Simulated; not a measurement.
System: GeAs2Pt2.

```cif
data_structure
_symmetry_space_group_name_H-M 'P 1'
_symmetry_Int_Tables_number 1
_cell_length_a 5.0101
_cell_length_b 5.0101
_cell_length_c 13.3375
_cell_angle_alpha 90.000
_cell_angle_beta 90.000
_cell_angle_gamma 90.000
_cell_volume 334.79
loop_
_atom_site_label
_atom_site_type_symbol
_atom_site_fract_x
_atom_site_fract_y
_atom_site_fract_z
_atom_site_occupancy
Ge1 Ge 0.00000 0.00000 0.50000 1
Ge2 Ge 0.50000 0.50000 0.00000 1
Ge3 Ge 0.50000 0.00000 0.25000 1
Ge4 Ge 0.00000 0.50000 0.75000 1
As1 As 0.00000 0.25000 0.12500 1
As2 As 0.50000 0.75000 0.62500 1
As3 As 0.25000 0.00000 0.87500 1
As4 As 0.75000 0.50000 0.37500 1
As5 As 0.25000 0.50000 0.37500 1
As6 As 0.75000 0.00000 0.87500 1
As7 As 0.00000 0.75000 0.12500 1
As8 As 0.50000 0.25000 0.62500 1
Pt1 Pt 0.50000 0.00000 0.06431 1
Pt2 Pt 0.00000 0.50000 0.56431 1
Pt3 Pt 0.00000 0.00000 0.31431 1
Pt4 Pt 0.50000 0.50000 0.81431 1
Pt5 Pt 0.00000 0.00000 0.68569 1
Pt6 Pt 0.50000 0.50000 0.18569 1
Pt7 Pt 0.50000 0.00000 0.43569 1
Pt8 Pt 0.00000 0.50000 0.93569 1
```

Space group I4₁/amd; a cell that goes back to a database of computed crystals (as listed there, or changed since), not necessarily the ambient phase; started from the BaAg2O2-141 prototype, which need not be the ambient phase.

These are results of DFT, PBEsol, plane waves, PAW, not measurements.

**What can the converged valence pseudo-density and electron localisation function tell about the bonding?**

Ge–Pt (2.48 Å): the density is about 0.55 e/Å³ at the midpoint; the ELF is about 0.40 at the midpoint.
As–As (2.51 Å): ρ is about 0.44 e/Å³ halfway; the ELF peaks at about 0.60 between the atoms.
As–Pt (2.82 Å): ρ is about 0.32 e/Å³ halfway; the ELF is about 0.35 at the midpoint.
Ge–Pt (2.65 Å): the density is about 0.42 e/Å³ at the midpoint; the ELF is about 0.45 at the midpoint.

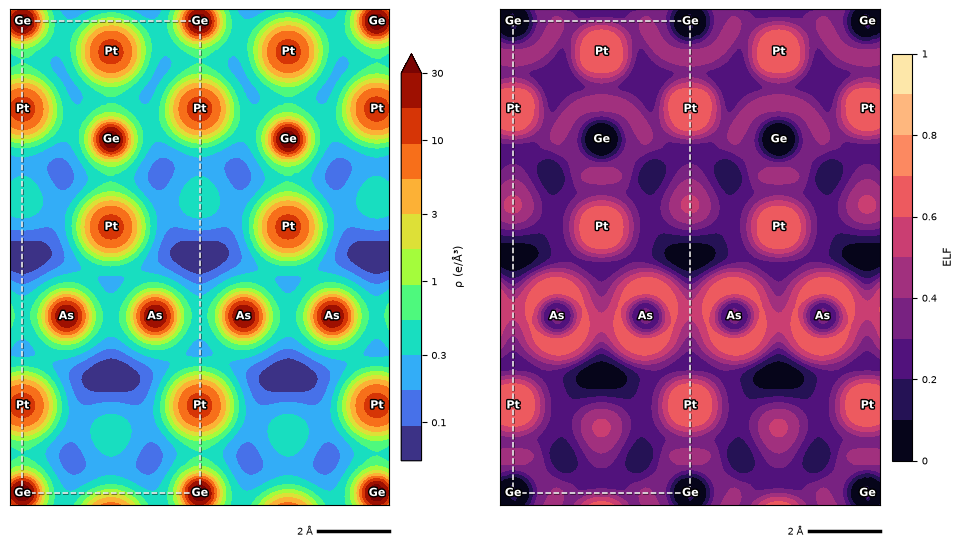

Computed valence pseudo-density and electron localisation function on the (010) plane of the conventional cell, in this order. 

Cost: the PBEsol relaxation behind this (10 atoms in its input) took 1.9 min of wall time on 4 threads of Arm Neoverse V2, with a peak memory of 0.94 GiB. Command: `dft run input.yaml --threads 4 --pin off --max-ram 4608MiB --backend cpu --events-out ev --progress --plain --runs-dir out`. The host was shared, and the program was a development build.
